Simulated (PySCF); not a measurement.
## Electronic structure of C$_{3}$H$_{10}$N$_{2}$O$_{2}$Si$_{2}$ in real space

The calculation's input:

```
{"job": {"kind": "nmr", "xc": "PBE0", "basis": "pcSseg-1"}, "charge": 0, "multiplicity": 1}
C      2.859522    -1.628327     1.087989
N      2.151989    -0.972972     0.293113
Si     1.673247     0.674196     0.132012
Si    -0.599849     0.613777     0.542554
O     -1.371815    -0.551187    -0.305445
C     -1.069524    -1.917671    -0.310661
C     -1.463232     2.184352    -0.110784
N     -2.383853     2.049000    -1.084865
O     -1.152359     3.272692     0.341268
H      3.422544    -1.197398     1.919324
H      2.944483    -2.706122     0.965945
H      2.400500     1.655477     0.950103
H      2.036581     0.888201    -1.275177
H     -0.956374     0.484069     1.969596
H     -1.578192    -2.375518    -1.159444
H      0.007346    -2.071491    -0.398330
H     -1.417902    -2.383592     0.613542
H     -2.642855     1.134049    -1.405945
H     -2.870060     2.857717    -1.442647
```

Launched as:

```sh
OMP_NUM_THREADS=1 python probes_run.py task.json out
```

Geometry: GFN2-xTB.

These are results of PBE0/pcSseg-1, SCF density, gas phase, non-relativistic (PySCF 2.14.0), not measurements.

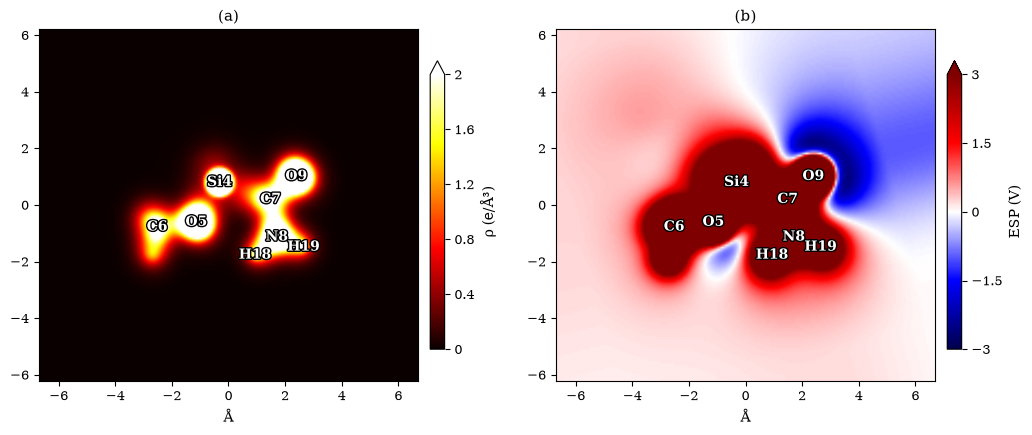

Figure 1. (a) electron density; (b) molecular electrostatic potential on the plane of atoms N8, C7 and O9.

Q: What do the fields say about this system?

A: The section cuts through Si, O, C, N and H sites. C–O (1.22 Å): the density is about 3.2 e/Å³ at the midpoint. Si–O (1.63 Å): ρ is about 1.1 e/Å³ halfway. C–Si (1.91 Å): ρ is about 0.95 e/Å³ halfway. N–H (1.00 Å): the density is about 2.9 e/Å³ at the midpoint. In this plane, outside the dense part of the molecule, the potential is most negative (−2.6 V) near O9.

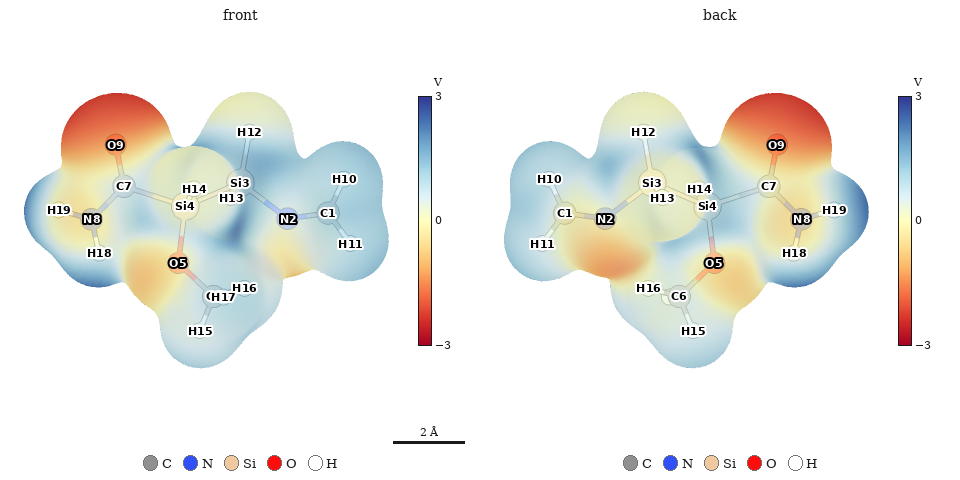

Figure 2. The molecular electrostatic potential painted on the density surface at 0.004 e/bohr³, seen from the front and from behind; the colour scale runs from red (negative) to blue (positive).

Q: Which sites attract a positive test charge, and which a negative one?

A: A positive charge is drawn to the negative regions and a negative charge to the positive ones. The most negative region (about −2.3 V) lies over O9, the most positive (about +2.3 V) over Si4, H18 and H19. O9 is a likely acceptor of a hydrogen bond.

Q: What dipole moment does the calculation give?

A: Its dipole moment is 3.83 D.

The PBE0/pcSseg-1 NMR shielding run behind this (19 atoms in its input) needed 98 s of wall time on one thread of Arm Neoverse N1, with a peak memory of 1 GiB. The host was shared with other jobs, which can slow a run.
